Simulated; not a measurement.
# Single-point calculation, with input and output: AlH4

- system: AlH4, multiplicity 2
- method: B2PLYP/3-21G, UKS

The geometry comes from this level: GFN2-xTB.

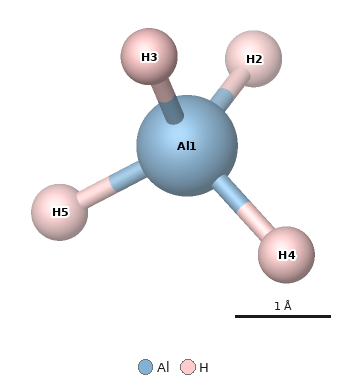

**Figure 1.** The structure as given in the input (ball-and-stick view, seen at a tilt; atoms are numbered from 1 in the order of the input). Sticks mark near contacts.

The input:
```yaml
crystal:
  periodic: [false, false, false]
  atoms:
    - {symbol: Al, position_ang: [-0.001450, -0.001080, -0.000010]}
    - {symbol: H, position_ang: [0.012860, -0.019320, 1.627070]}
    - {symbol: H, position_ang: [1.530040, 0.013000, -0.552880]}
    - {symbol: H, position_ang: [-0.773910, 1.334120, -0.520140]}
    - {symbol: H, position_ang: [-0.767540, -1.326720, -0.554050]}
basis:
  gaussian:
    orbitals: 3-21G.json
magnetization:
  spin_polarized: true
  initial_magnetization: 1
hamiltonian:
  xc: {name: B2PLYP}
correlation:
  frozen_orbitals: {Al: 5, H: 0}
accuracy: high
```

Command:
```bash
dft run input.yaml --threads 1 --pin off --max-ram 2610MiB --events-out events.jsonl --progress --plain --runs-dir runs
```

The program's output:
```
Functional definition: B2PLYP
  name "B2PLYP"
  parameter a = 0.53
  parameter c = 0.27
  exchange = (1 - a)*b88_x + a*exact_x
  correlation = (1 - c)*lyp_c + c*(mp2_os + mp2_ss)
424 factors; integrals over basis functions are off by at most 3.4e-9 eV
mean field evaluation 1: about -6615.7282 eV, gradient 6.8e0 eV
mean field evaluation 2: about -6615.7311 eV, gradient 6.8e0 eV
mean field evaluation 4: about -6616.2887 eV, gradient 7.6e-1 eV
mean field evaluation 8: about -6616.3003 eV, gradient 4.6e-2 eV
mean field evaluation 16: about -6616.3084 eV, gradient 5.8e-2 eV
mean field evaluation 32: about -6616.3029 eV, gradient 9.7e-2 eV
mean field evaluation 64: about -6616.2664 eV, gradient 3.8e-1 eV
mean field -6616.30865563 eV, -243.1448583992 hartree, gradient 9.7e-8 eV, S^2 0.783333; 4 other end points of the search recorded, 0 dependent functions left out
5 core orbitals not correlated: weight in the atoms' cores, before any rotation towards them, 1.000 or more for the frozen orbitals, at most 0.000 for the correlated occupied ones
reference -6616.30867887 eV, -243.1448592534 hartree; 4, 3 occupied and 12, 13 virtual orbitals, 424 factors
second order -1.74771455 eV of doubles, -0.00000000 eV of singles
Total energy: -6616.78056180 eV, -243.1622006311 hartree
```

Key numbers:

| quantity | value |
| --- | --- |
| outcome | converged |
| total energy | −243.162201 hartree |
| SCF energy | −243.144859 hartree |
| basis functions | 21 |
| ⟨S²⟩ | 0.783 |
| SCF solution under orbital rotations | stable |
| hardware | 1 thread of Arm Neoverse V1, 24 GiB of memory available, shared host |
| wall time | 6 s |
| peak memory | 0.12 GiB |
